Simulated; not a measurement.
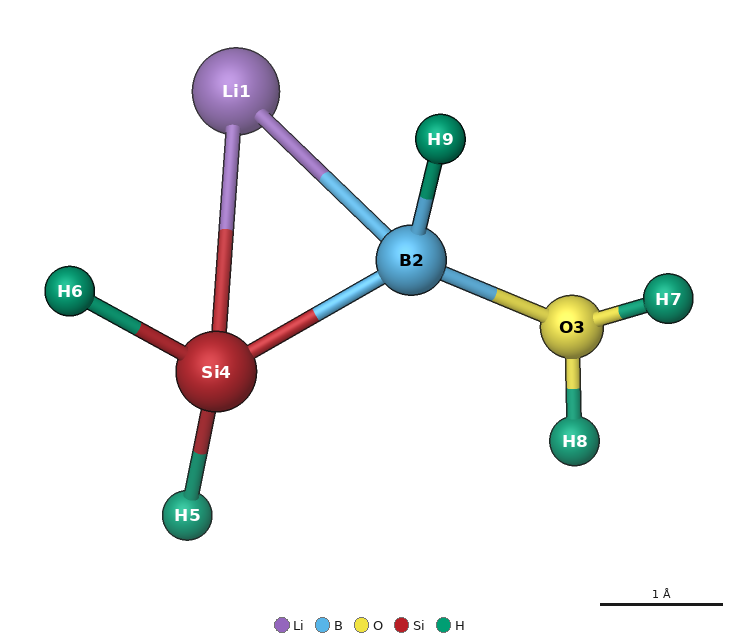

Numbered structure. The species has charge +1 and is a spin singlet. The geometry was computed by an optimisation with PBE0-D4/def2-TZVP. No frequency run is at hand to confirm it as a minimum.

List the bonds and their lengths.

```tsv
bond	length (Å)
Li1–B2	2.521
Li1–Si4	2.695
B2–O3	1.545
B2–Si4	1.855
B2–H9	1.194
O3–H7	0.968
O3–H8	0.968
Si4–H5	1.480
Si4–H6	1.482
```

Timing: the PBE0-D4/def2-TZVP run behind this (9 atoms in its input) took 31 s (wall time) on 2 threads of Arm Neoverse V1. The host was shared, so the time is rough. The program was a development build.
